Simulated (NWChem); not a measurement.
Single-point calculation of AlH2SeF

The run: single-point calculation of AlH2SeF, SMILES [F][AlH][SeH]. Method and program: MP2/pcseg-1, RHF (NWChem 7.3.0).

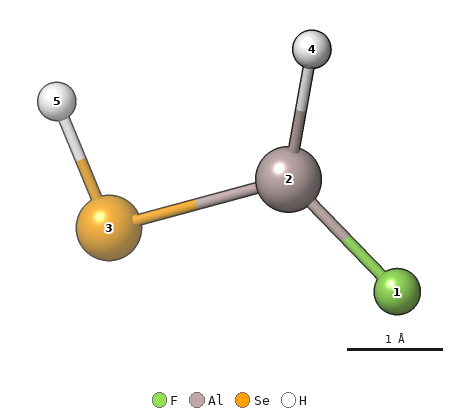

**Figure 1.** The input geometry (ball-and-stick view, seen at a tilt; atoms are numbered from 1 in the order of the input). Sticks mark near contacts.

Results in brief:

```csv
quantity,value
outcome,converged
total energy,−2742.488393 hartree
SCF energy,−2742.121007 hartree
correlation energy,−0.367385 hartree
basis functions,69
hardware,"1 thread of AMD EPYC (Zen 4), 16 GiB of memory available, shared host"
wall time,21 s
peak memory,0.15 GiB
```

The input:
```
start run
memory 2200 mb
charge 0

geometry units atomic noautosym nocenter noautoz
  F  -2.20069946 -1.19596987  3.27372374
  Al -0.64375410 -0.86092143  0.60070614
  Se  1.17113887  3.03588281 -0.06580026
  H  -0.47896998 -3.13671860 -1.29601197
  H   2.15228467  2.15772708 -2.51261765
end

basis "ao basis" spherical bse
  * library pcseg-1
end

scf
  thresh 1e-08
  maxiter 80
  print low
end

mp2
  freeze core 15
  tight
end

task mp2 energy
```

Launched with:
```bash
nwchem run.nw > run.out
```

The program's output:
```
Northwest Computational Chemistry Package (NWChem) 7.3.0
             --------------------------------------------------------

           Job information
           ---------------

    nwchem branch   = 7.3.0
    use scalapack   = T
    input           = run.nw
    prefix          = run.
    data base       = ./run.db
    status          = startup
    nproc           =        1

           Memory information
           ------------------

    heap     =     72089596 doubles =      550.0 Mbytes
    stack    =     72089601 doubles =      550.0 Mbytes
    global   =    144179200 doubles =     1100.0 Mbytes (distinct from heap & stack)
    total    =    288358397 doubles =     2200.0 Mbytes
    verify   = yes
    hardfail = no

           Directory information
           ---------------------

  0 permanent = .
  0 scratch   = .

                                NWChem Input Module
                                -------------------

                             Geometry "geometry" -> ""
                             -------------------------

 Output coordinates in a.u. (scale by  1.000000000 to convert to a.u.)

  No.       Tag          Charge          X              Y              Z
 ---- ---------------- ---------- -------------- -------------- --------------
    1 F                    9.0000    -2.20069946    -1.19596987     3.27372374
    2 Al                  13.0000    -0.64375410    -0.86092143     0.60070614
    3 Se                  34.0000     1.17113887     3.03588281    -0.06580026
    4 H                    1.0000    -0.47896998    -3.13671860    -1.29601197
    5 H                    1.0000     2.15228467     2.15772708    -2.51261765

      Atomic Mass
      -----------

      F                 18.998400
      Al                26.981540
      Se                78.918300
      H                  1.007825

 Effective nuclear repulsion energy (a.u.)     214.7034471230

            Nuclear Dipole moment (a.u.)
            ----------------------------
        X                 Y               Z
 ---------------- ---------------- ----------------
    13.3169378300    80.2853166000    31.2268550200

            XYZ format geometry
            -------------------
     5
 geometry
 F                    -1.16456009    -0.63288005     1.73238012
 Al                   -0.34066002    -0.45558003     0.31788002
 Se                    0.61974005     1.60652011    -0.03482000
 H                    -0.25346002    -1.65988012    -0.68582005
 H                     1.13894008     1.14182008    -1.32962010

 ==============================================================================
                                internuclear distances
 ------------------------------------------------------------------------------
       center one      |      center two      | atomic units |       a.u.
 ------------------------------------------------------------------------------
    2 Al               |   1 F                |     3.11149  |     3.11149
    3 Se               |   2 Al               |     4.35007  |     4.35007
    4 H                |   2 Al               |     2.96714  |     2.96714
    5 H                |   3 Se               |     2.77862  |     2.77862
 ------------------------------------------------------------------------------
                         number of included internuclear distances:          4
 ==============================================================================

 ==============================================================================
                                 internuclear angles
 ------------------------------------------------------------------------------
        center 1       |       center 2       |       center 3       |  degrees
 ------------------------------------------------------------------------------
    1 F                |   2 Al               |   3 Se               |   115.90
    1 F                |   2 Al               |   4 H                |   119.63
    3 Se               |   2 Al               |   4 H                |   124.47
    2 Al               |   3 Se               |   5 H                |    89.95
 ------------------------------------------------------------------------------
                            number of included internuclear angles:          4
 ==============================================================================

 Summary of "ao basis" -> "" (spherical)
 ------------------------------------------------------------------------------
       Tag                 Description            Shells   Functions and Types
 ---------------- ------------------------------  ------  ---------------------
 *                          pcseg-1                   on all atoms

                      Basis "ao basis" -> "ao basis" (spherical)
                      -----
  [basis functions not shown]

 Summary of "ao basis" -> "ao basis" (spherical)
 ------------------------------------------------------------------------------
       Tag                 Description            Shells   Functions and Types
 ---------------- ------------------------------  ------  ---------------------
 F                          pcseg-1                  6       14   3s2p1d
 Al                         pcseg-1                  8       18   4s3p1d
 Se                         pcseg-1                 11       27   5s4p2d
 H                          pcseg-1                  3        5   2s1p

                                 NWChem SCF Module
                                 -----------------

  ao basis        = "ao basis"
  functions       =    69
  atoms           =     5
  closed shells   =    29
  open shells     =     0
  charge          =   0.00
  wavefunction    = RHF
  input vectors   = atomic
  output vectors  = ./run.movecs
  use symmetry    = F
  symmetry adapt  = F

 Forming initial guess at       0.0s

 Starting SCF solution at       0.8s

       Final RHF  results
       ------------------

         Total SCF energy =  -2742.121007210939
      One-electron energy =  -4249.870485993812
      Two-electron energy =   1293.046031659836
 Nuclear repulsion energy =    214.703447123036

        Time for solution =     17.0s

                   NWChem MP2 Semi-direct Energy/Gradient Module
                   ---------------------------------------------

  Basis functions       =     69
  Molecular orbitals    =     69
  Frozen core           =     15
  Frozen virtuals       =      0
  Active alpha occupied =     14
  Active beta occupied  =     14
  Active alpha virtual  =     40
  Active beta virtual   =     40
  Use MO symmetry       = F
  Use skeleton AO sym   = F

  AO/Fock/Back tols     =   1.0D-11  1.0D-11  1.0D-11

 GA uses MA = F    GA memory limited = T

 Available:
  local mem=  1.26D+08
 global mem=  1.44D+08
 local disk=  0.00D+00
   1 passes of  14:        3145728                      23992                   4393130.
   1 passes of  14: M    126146779           G      144169678           F     123001051.

 Semi-direct pass number   1 of   1  for RHF alpha+beta  at       17.8s
 Done moints_semi at       20.3s
 Done maket at       20.3s
 Done multipass loop at       20.3s

          -------------------------------------------
          SCF energy               -2742.121007210939
          Correlation energy          -0.367385373057
          Singlet pairs               -0.224536124502
          Triplet pairs               -0.142849248555
          Total MP2 energy         -2742.488392583996
          -------------------------------------------

          ---------------------------------------------------
                    Spin Component Scaled (SCS) MP2
          Same spin pairs                     -0.095232832370
          Same spin scaling factor             0.333333333333
          Opposite spin pairs                 -0.272152540687
          Opposite spin scaling fact.          1.200000000000
          SCS-MP2 correlation energy          -0.358327326281
          Total SCS-MP2 energy             -2742.479334537221
          ---------------------------------------------------

 -----------------------
 Task  times  cpu:       20.3s     wall:       20.3s
 Total times  cpu:       20.3s     wall:       20.3s
```
